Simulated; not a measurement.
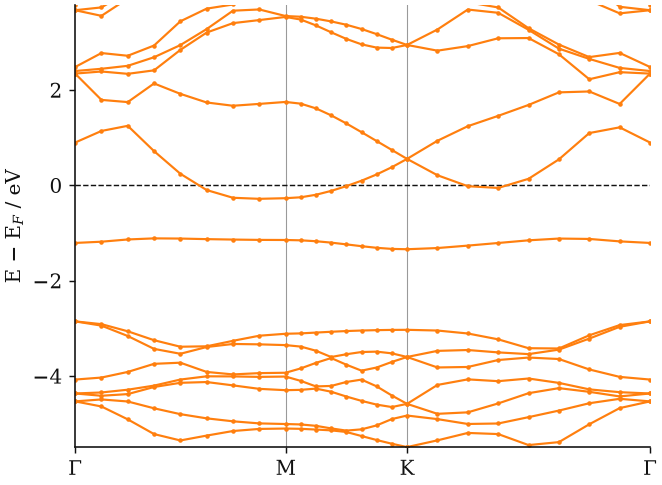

Band structure. Energies are counted from the Fermi level.

This input was run:

```
crystal:
  lattice:
    - [3.34827038, 0.0, 0.0]
    - [-1.67413519, 2.8996872078, 0.0]
    - [0.0, 0.0, 34.0]
  atoms:
    - { symbol: Hf, position: [0.3333333333, 0.6666666667, 0.5418289587] }
    - { symbol: Hf, position: [0.6666666667, 0.3333333333, 0.4581710413] }
    - { symbol: "N", position: [0.0, 0.0, 0.5] }
    - { symbol: O, position: [0.0, 0.0, 0.5740001772] }
    - { symbol: O, position: [0.0, 0.0, 0.4259998228] }
  periodic: [true, true, false]
basis:
  ecutwfc: 420
kpoints:
  mp_grid: { grid: [12, 12, 1] }
  band_path:
    path:
      - [0, 0, 0]
      - [0.5, 0, 0]
      - [0.3333333333333, 0.3333333333333, 0]
      - [0, 0, 0]
    npoints: 8
hamiltonian:
  xc: pbe
  dispersion: d3bj
scf:
  occupations: { method: gaussian, width: 0.1 }
output:
  forces: true
  stress: true
  eigenvalues: true
  write_density: true
  write_potential: true
  elf: true
  volumetric_format: npy
relax:
  adjacent_minimum: "off"
  f_tol: 0.01
  max_steps: 40
```

Command:
```bash
dft run input.yaml --threads 1 --pin off --max-ram 2560MiB --backend cpu --events-out ev --progress --plain --runs-dir out
```

Question: Does this material conduct, going by its bands?

Answer: A metal: 1 band crosses the Fermi level along this path.

Question: Which levels at Γ lie nearest to the Fermi level?

Answer: At Γ the nearest levels lie 1.21 eV below and 0.90 eV above the Fermi level.

The electron count is odd and the run has no spin polarisation, so a magnetic state may lie lower. Spin-orbit coupling is left out, which matters for Hf.

Cost: the PBE+D3(BJ) relaxation behind this (5 atoms in its input) took 3.7 min of wall time on one thread of Intel Xeon at 2.5 GHz (Skylake/Cascade Lake), with a peak memory of 0.66 GiB. The host was shared, and the program was a development build.
